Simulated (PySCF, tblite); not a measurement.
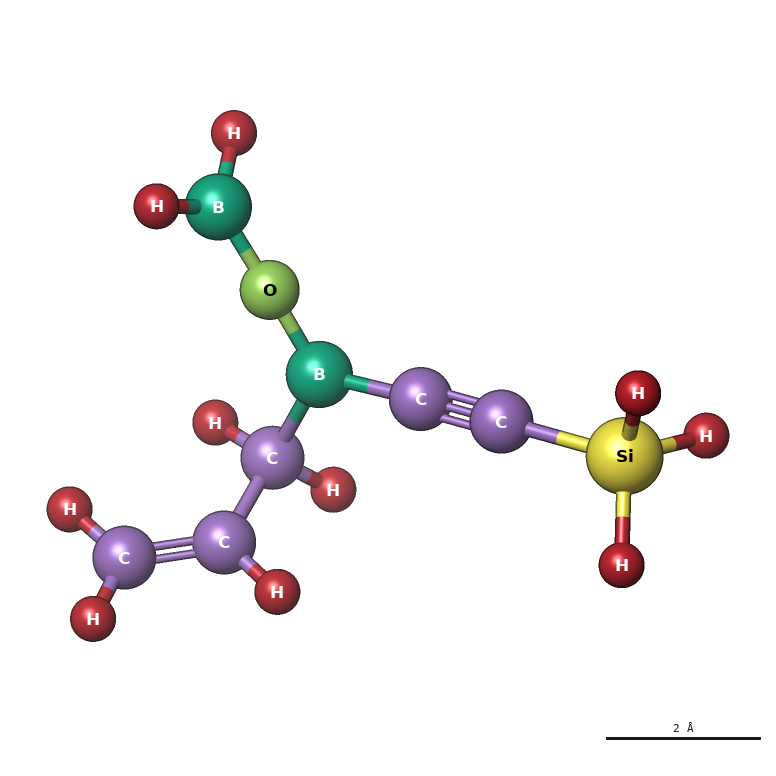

A ball-and-stick model of a molecule. Double and triple bonds are drawn as two and three sticks.

The computed structure is the end point of a GFN2-xTB optimisation. A GFN2-xTB frequency run at this geometry shows a minimum.

Describe the molecule.

The molecule is C5H10B2OSi. Its SMILES string is `BOB(C#C[SiH3])CC=C`. It has no ring. Among its groups: alkene, alkyne, Si–H bond, B–H bond. This geometry has C1 symmetry. Coordination: 2 B trigonal planar; 1 O linear; 2 C linear; 1 Si tetrahedral; 1 C tetrahedral; 2 C trigonal planar.

The parts below concern this one geometry. Atoms keep their numbers from picture to picture.

### Geometry

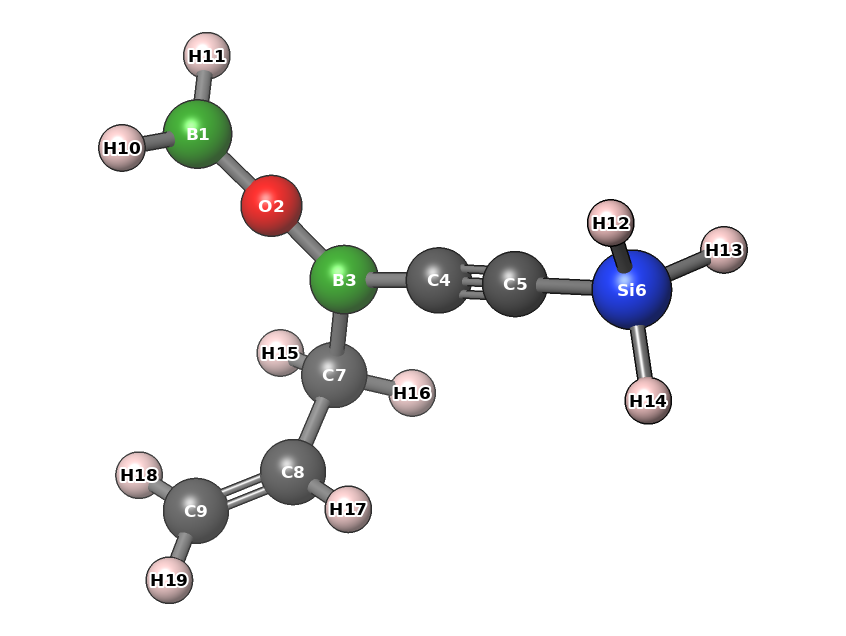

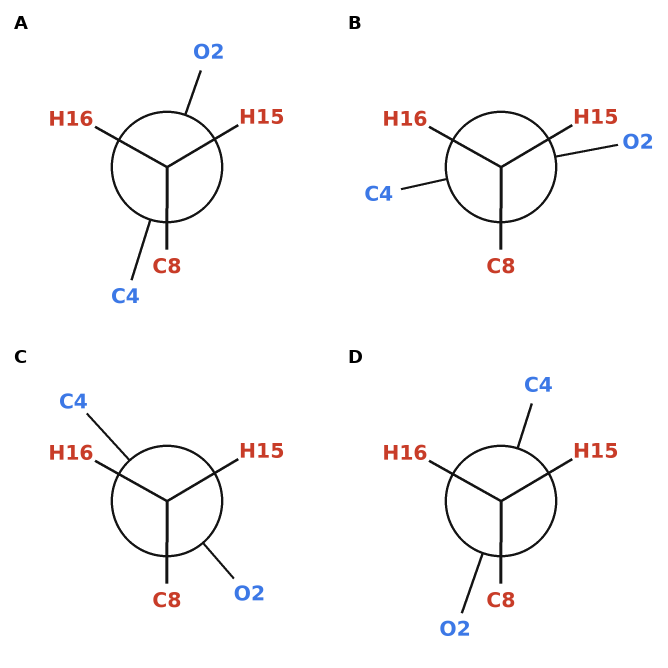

Depth is shown by fading: the farther an atom, the more it takes the colour of the background. Bonds that would overlap in a projection are set slightly apart. A GFN2-xTB frequency run at this geometry shows a minimum.

Question: Which Newman projection shows the view along C7–B3, with C7 in front?

Answer: B. The torsion angle C8–C7–B3–O2 is −101°, anticlinal.

### Dipole moment

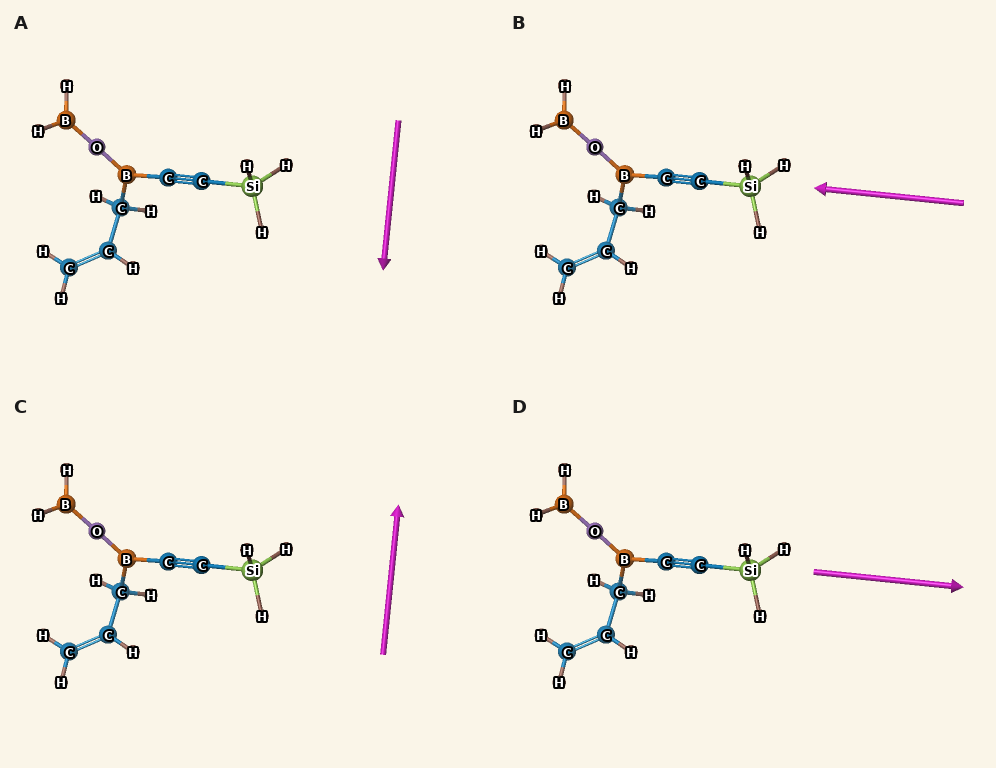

The same molecule four times, each with an arrow. A GFN2-xTB frequency run at this geometry shows a minimum. Method: PBE0/pcSseg-1, gas phase (PySCF 2.14.0).

Question: Which arrow points along the dipole moment, from the negative to the positive end?

Answer: D. The dipole moment is 0.75 D.

### NMR shielding

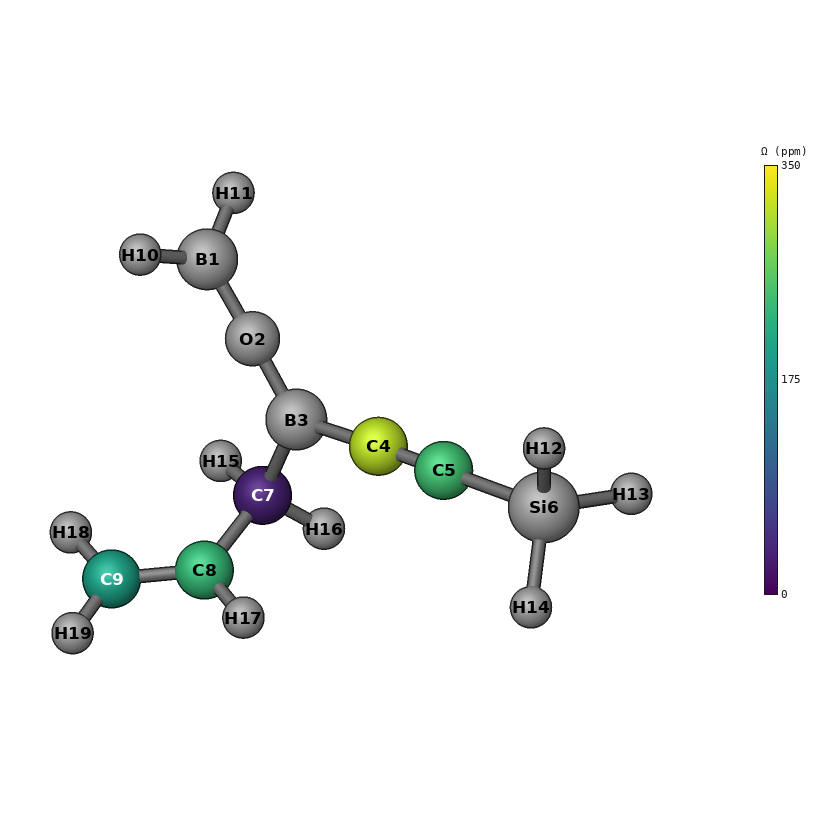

The C atoms are coloured by the span of their shielding tensor. A GFN2-xTB frequency run at this geometry shows a minimum. Properties computed with GIAO PBE0/pcSseg-1 NMR shielding, non-relativistic, gas phase (PySCF 2.14.0). Principal shieldings σ11 ≤ σ22 ≤ σ33, span Ω = σ33 − σ11, skew κ = 3(σiso − σ22)/Ω.

Question: Which C atom has the most anisotropic shielding?

Answer: C4, with a span of 314 ppm.

Give the shielding tensors of the C atoms.

```
atom    σ11    σ22    σ33   σiso      Ω      κ
  C4  −45.1  −31.2  268.4   64.1  313.5   0.91
  C5  −17.7   10.5  226.9   73.2  244.6   0.77
  C7  125.7  156.7  159.1  147.2   33.4  −0.86
  C8  −74.6   49.9  161.2   45.5  235.8  −0.06
  C9  −45.8   85.8  155.8   65.3  201.5  −0.31
```

Shieldings and span in ppm.

### Charges

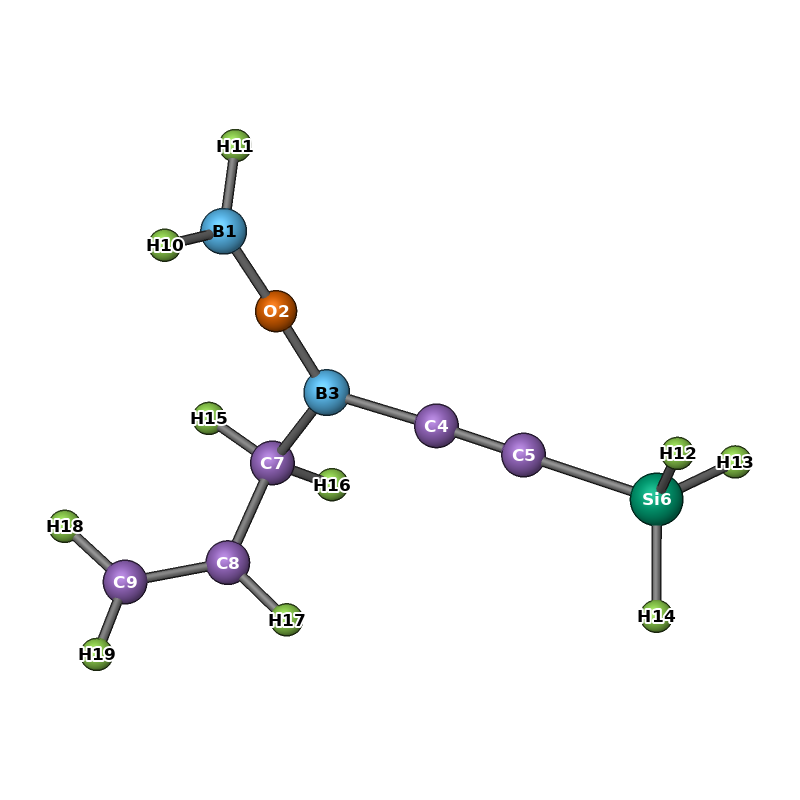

The questions are on Hirshfeld charges. A GFN2-xTB frequency run at this geometry shows a minimum. Method: PBE0/pcSseg-1, gas phase (PySCF 2.14.0).

Question: Which atom carries the highest charge (most positive or least negative)?

Answer: Si6 (0.34 e).

Question: And the lowest?

Answer: O2, C5, C7 (−0.14 e).

List the Hirshfeld charges.

| atom | value (e) |
| --- | --- |
| B1 | 0.19 |
| O2 | −0.14 |
| B3 | 0.25 |
| C4 | −0.11 |
| C5 | −0.14 |
| Si6 | 0.34 |
| C7 | −0.14 |
| C8 | −0.03 |
| C9 | −0.11 |
| H10 | −0.06 |
| H11 | −0.06 |
| H12 | −0.07 |
| H13 | −0.06 |
| H14 | −0.07 |
| H15 | 0.04 |
| H16 | 0.04 |
| H17 | 0.04 |
| H18 | 0.04 |
| H19 | 0.04 |

The geometry is semi-empirical. Around B, Si such bond lengths and angles can be off by a tenth of an ångström or more and by several degrees, and values that hang on the shape move with them.

Wall time with 19 atoms in the input: PBE0/pcSseg-1 NMR shielding in PySCF, 45 s, on one thread of Arm Neoverse V1. The hosts were shared with other jobs, which can slow a run.
